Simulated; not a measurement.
C3H7AlFGa

```tsv
atom	x (Å)	y (Å)	z (Å)
C	-0.7635	-1.6750	1.2531
Ga	0.7109	-1.2478	0.0236
F	2.1840	-2.2305	0.2605
C	0.8766	0.0716	-1.4307
C	-0.1344	0.9137	-1.7887
Al	0.0973	2.2103	-3.2506
H	-0.9757	-2.7619	1.2073
H	-1.6878	-1.1127	1.0186
H	-0.4496	-1.4347	2.2893
H	1.8408	0.1245	-1.9764
H	-1.0879	0.8383	-1.2243
H	1.5217	2.2231	-3.9838
H	-1.0828	3.2042	-3.6850
```

Method: RKS PBE/def2-SVP.

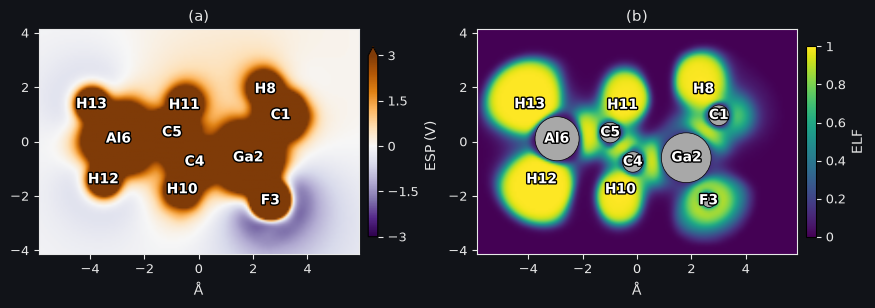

Figure 1. (a) electrostatic potential; (b) ELF on the plane of atoms C4, C5 and H11. Grey discs cover the atomic cores in the ELF map.

> Describe what can be read from this map.

The plane passes through C, Ga, F, Al and H nuclei. C–C (1.36 Å): the ELF peaks at about 0.95 between the atoms (localised, covalent bonding). Ga–F (1.79 Å): the ELF peaks at about 0.80 in the valence shell of F, 0.5 Å from its nucleus, and is about 0.15 at the midpoint. C–Ga (1.97 Å): the ELF peaks at about 0.90 in the valence shell of C, 0.7 Å from its nucleus, and is about 0.60 at the midpoint. C–Al (1.97 Å): the ELF peaks at about 0.95 between the atoms (a polar covalent bond). C–H (1.11 Å): the ELF climbs to about 1 towards the hydrogen, as it does in any bond to H (a covalent bond by its length). The ELF also peaks beside F3, away from the bonds: lone-pair regions. In this plane, outside the dense part of the molecule, the potential is most negative (−1.9 V) near F3.

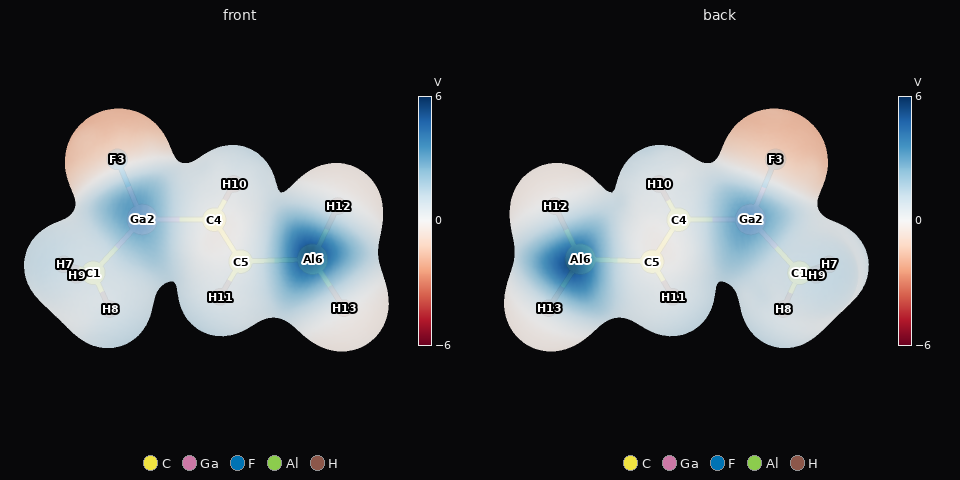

Figure 2. The molecular electrostatic potential painted on the density surface at 0.004 e/bohr³, seen from the front and from behind; red is negative and blue positive.

> Which sites attract a positive test charge, and which a negative one?

A positive charge is drawn to the negative regions and a negative charge to the positive ones. The most negative region (about −1.7 V) lies over F3, the most positive (about +5.1 V) over Al6.

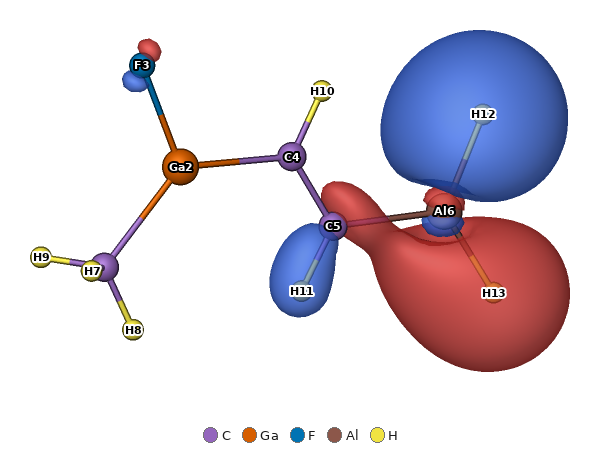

Figure 3. The HOMO−1 at ±0.08 Å⁻³ᐟ² (blue and red are the two phases), seen at a tilt.

> Where does this orbital lie, and at what energy?

Its weight (Hirshfeld) is mainly on H12 (about 35 %), Al6 (about 35 %) and H13 (about 25 %). Its energy is −7.21 eV.

Run time: the PBE/def2-SVP relaxation behind this (13 atoms in its input) took 2.1 min (wall time) on 2 threads of Arm Neoverse V1, with a peak memory of 0.2 GiB. Command: `dft run input.yaml --threads 2 --pin off --max-ram 3072MiB --backend cpu --events-out ev --progress --plain --runs-dir out`. The host was shared with other jobs. The program was a development build.
